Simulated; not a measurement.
# Band structure of Zr₂CO₂ MXene monolayer in an electric field

Zr₂CO₂ MXene monolayer, a = 3.291 Å in the plane. Calculated with the PBE functional (a plane-wave cutoff of 420 eV and 18 × 18 × 1 k-points). The field stands at right angles to the layer. Each panel has its zero at its own valence-band top.

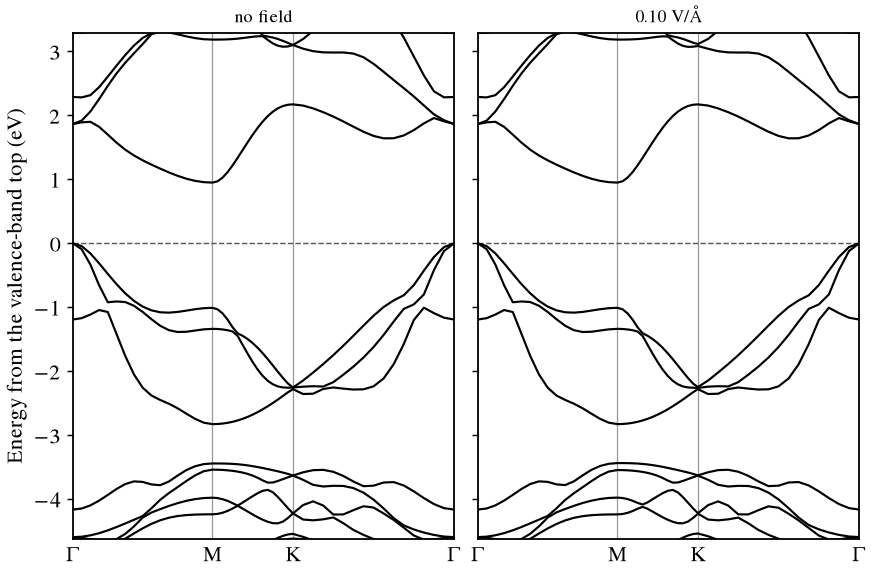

```
   field  gap on the path (eV)  smallest vertical gap (eV)  valence top  conduction bottom
no field                  0.95                        1.87            Γ                  M
0.10 V/Å                  0.95                        1.87            Γ                  M
```

The gap on this path changes by less than 0.01 eV. PBE as a rule gives too small a gap, so the measured one is probably larger.

Measured cost of the runs behind these results (PBE-D3(BJ), Zr2CO2, 5 atoms, k-mesh 18×18×1, cutoff 420 eV), all on 2 threads of Intel Xeon 6975P-C (Granite Rapids), shared host:

| run | wall time |
| --- | --- |
| SCF, bands and DOS | 8.8 s |
| SCF and bands | 10 s |
